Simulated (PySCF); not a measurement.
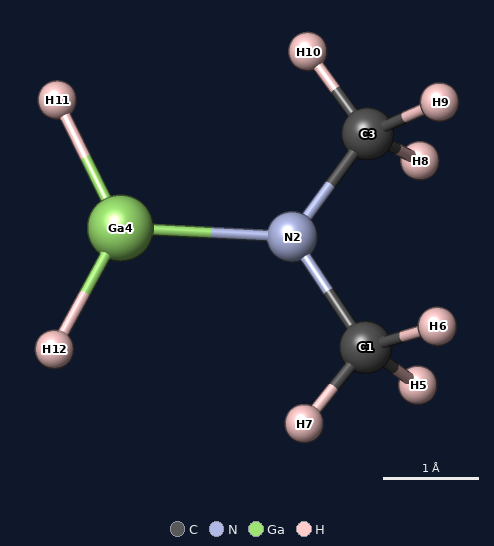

Figure 1. The input geometry of run A (ball-and-stick view, seen at a tilt; atoms are numbered from 1 in the order of the input). Sticks mark near contacts. Bond lengths as drawn: C–H 1.10 to 1.11 Å, C–N 1.44 Å, Ga–H 1.56 Å and Ga–N 1.82 Å.

**Two runs on C2H8GaN**

System: C2H8GaN, SMILES C[N](C)[GaH2].
Method of run A: TDDFT HF/def2-SVPD, vertical, gas phase, core orbitals frozen in the response (PySCF 2.14.0).

The geometry comes from this level: PBE0-D3(BJ)/def2-SVP. Text and figures count atoms from 1; the logs count them from 0 in places.

### Input file, run A
```
{"job": {"kind": "uv", "xc": "HF", "basis": "def2-SVPD", "ip": true}, "charge": 0, "multiplicity": 1}
C     -0.423757     1.208137     0.229648
N     -0.038308    -0.155162    -0.024800
C     -1.143489    -1.077054     0.001134
Ga     1.683813    -0.667566    -0.343227
H     -1.153318     1.576801    -0.519085
H     -0.901483     1.322892     1.223330
H      0.450011     1.876165     0.200697
H     -1.909041    -0.824785    -0.759810
H     -1.657881    -1.076775     0.983055
H     -0.803422    -2.104680    -0.196413
H      1.908321    -2.193958    -0.595578
H      2.753082     0.472706    -0.330685
```

The first line tells a small driver script what to run in PySCF; the rest is the geometry in Å.

Hardware: 1 CPU thread, shared host.

### Output (run A)
```
final grid: 89680 points
cycle   1  E = -2057.6890306412  dE = -2.203e-01  |g| = 3.742e-01  |ddm| = 4.284e+00
cycle   2  E = -2057.7327333795  dE = -4.370e-02  |g| = 1.573e-01  |ddm| = 7.740e-01
cycle   3  E = -2057.7374876195  dE = -4.754e-03  |g| = 6.378e-02  |ddm| = 3.066e-01
cycle   4  E = -2057.7383673752  dE = -8.798e-04  |g| = 1.008e-02  |ddm| = 1.233e-01
cycle   5  E = -2057.7383991484  dE = -3.177e-05  |g| = 2.571e-03  |ddm| = 2.220e-02
cycle   6  E = -2057.7384022573  dE = -3.109e-06  |g| = 7.132e-04  |ddm| = 6.665e-03
cycle   7  E = -2057.7384024664  dE = -2.091e-07  |g| = 2.583e-04  |ddm| = 1.593e-03
cycle   8  E = -2057.7384025057  dE = -3.932e-08  |g| = 1.041e-04  |ddm| = 8.027e-04
cycle   9  E = -2057.7384025130  dE = -7.240e-09  |g| = 2.651e-05  |ddm| = 2.772e-04
cycle  10  E = -2057.7384025138  dE = -8.035e-10  |g| = 7.805e-06  |ddm| = 1.006e-04
converged SCF energy = -2057.7384025138

Static polarisability (au): isotropic 60.447, principal 49.052 62.429 69.862

Singlet excitations
state   eV       nm        f      main configurations
  1   6.0495    204.9   0.14604   H->L+1 0.93
  2   6.7818    182.8   0.00158   H->L 0.41, H->L+2 0.32, H->L+3 0.13
  3   7.0719    175.3   0.00000   H-1->L+1 0.96
  4   7.7409    160.2   0.00322   H-2->L+1 0.28, H->L+3 0.23, H->L 0.21
  5   8.0375    154.3   0.04195   H-2->L+1 0.56, H->L 0.15
  6   8.2439    150.4   0.08895   H->L+2 0.43, H->L+3 0.24, H->L 0.14
  7   8.3711    148.1   0.00000   H->L+4 0.87
  8   8.5594    144.9   0.03546   H->L+5 0.63, H->L+3 0.22
  9   8.9372    138.7   0.00804   H->L+6 0.90
 10   9.0658    136.8   0.18219   H-1->L 0.77, H-1->L+3 0.10

Triplet excitations (Tamm-Dancoff, eV): 4.7319 6.2384 6.3617 7.1529
Vertical ionisation energy (delta-SCF) = 6.9820 eV
```

The input of run B differs as follows (lines with − go, lines with + come):
```diff
-"xc": "HF"
+"xc": "LDA"
```

Predict how the results change.

The total energies belong to different methods, so their difference says nothing on which is more stable or more accurate. The HOMO goes from −9.31 to −5.35 eV. The LUMO goes from 1.72 to −1.82 eV. The dipole moment goes from 0.30 to 1.01 D. The lowest excitation goes from 6.05 to 4.31 eV. The strongest computed line goes from 9.07 to 4.31 eV (the strongest in each run, whichever transition that is). The method changes from HF to LDA. Exact exchange removes part of the self-interaction error of semilocal functionals, which pushes filled and empty levels apart. The SCF takes 13 iterations against 10.

### Output (run B)
```
coarse grid: 42672 points
cycle   1  E = -2055.9283678747  dE = -3.803e-01  |g| = 8.786e-01  |ddm| = 4.967e+00
cycle   2  E = -2055.1366738720  dE =  7.917e-01  |g| = 1.974e+00  |ddm| = 3.390e+00
cycle   3  E = -2055.9653031445  dE = -8.286e-01  |g| = 5.940e-01  |ddm| = 2.916e+00
cycle   4  E = -2056.0454567433  dE = -8.015e-02  |g| = 6.397e-02  |ddm| = 5.120e-01
cycle   5  E = -2056.0468182790  dE = -1.362e-03  |g| = 4.228e-02  |ddm| = 2.737e-01
cycle   6  E = -2056.0474425095  dE = -6.242e-04  |g| = 8.936e-03  |ddm| = 9.714e-02
cycle   7  E = -2056.0474654913  dE = -2.298e-05  |g| = 2.146e-03  |ddm| = 1.664e-02
cycle   8  E = -2056.0474665746  dE = -1.083e-06  |g| = 6.858e-04  |ddm| = 3.192e-03
final grid: 89680 points
cycle   9  E = -2056.0474575375  dE =  1.932e-07  |g| = 1.321e-03  |ddm| = 5.680e-03
cycle  10  E = -2056.0474557223  dE =  1.815e-06  |g| = 3.195e-03  |ddm| = 4.460e-03
cycle  11  E = -2056.0474578235  dE = -2.101e-06  |g| = 5.354e-04  |ddm| = 3.386e-03
cycle  12  E = -2056.0474579009  dE = -7.741e-08  |g| = 4.035e-05  |ddm| = 5.421e-04
cycle  13  E = -2056.0474579013  dE = -3.865e-10  |g| = 2.719e-06  |ddm| = 6.309e-05
converged SCF energy = -2056.0474579013

Static polarisability (au): isotropic 73.138, principal 55.209 73.145 91.060

Singlet excitations
state   eV       nm        f      main configurations
  1   4.3055    288.0   0.16240   H->L 0.97
  2   5.0905    243.6   0.00009   H->L+1 1.00
  3   5.5137    224.9   0.01110   H->L+2 0.97
  4   5.5670    222.7   0.00000   H-1->L 1.00
  5   5.8460    212.1   0.00090   H->L+3 0.96
  6   6.0379    205.3   0.00907   H-2->L 0.97
  7   6.2901    197.1   0.00016   H->L+5 0.90, H->L+4 0.10
  8   6.3027    196.7   0.08089   H->L+4 0.89, H->L+5 0.10
  9   6.9896    177.4   0.00199   H->L+6 0.60, H-1->L+1 0.40
 10   6.9942    177.3   0.06542   H-1->L+1 0.57, H->L+6 0.38

Triplet excitations (Tamm-Dancoff, eV): 3.1993 5.0321 5.1967 5.2008
Vertical ionisation energy (delta-SCF) = 8.4507 eV
Vertical electron affinity (delta-SCF) = -0.5716 eV
```

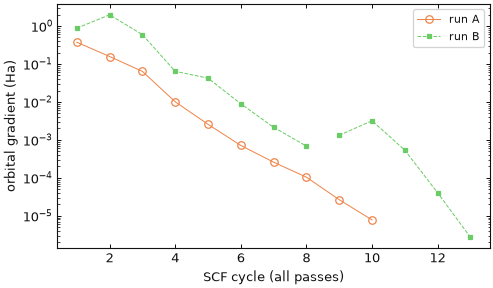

Figure 2. Convergence of the two runs: orbital gradient against the SCF cycle. A break in a curve parts two SCF passes (coarse and final grid). Run A takes 10 cycles in all, and run B takes 13.

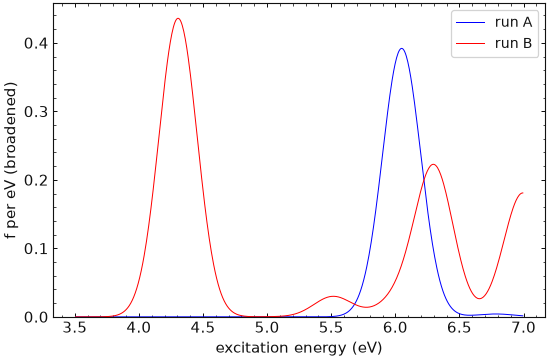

Figure 3. Absorption of the two runs from their computed states, each broadened by a Gaussian of 0.35 eV full width; the range ends where the shorter list of states ends.

### The two runs side by side

```csv
quantity,run A,run B
outcome,converged,converged
total energy (hartree),−2057.738403,−2056.047458
HOMO (eV),−9.31,−5.35
LUMO (eV),1.72,−1.82
dipole moment (D),0.30,1.01
lowest excitation (eV),6.05,4.31
SCF iterations,10,13
strongest computed line (eV),9.07,4.31
basis functions,162,162
wall time (shared host),8.9 s,39 s
```

For both runs: Spin–orbit coupling is left out, which matters for the heavy atoms.
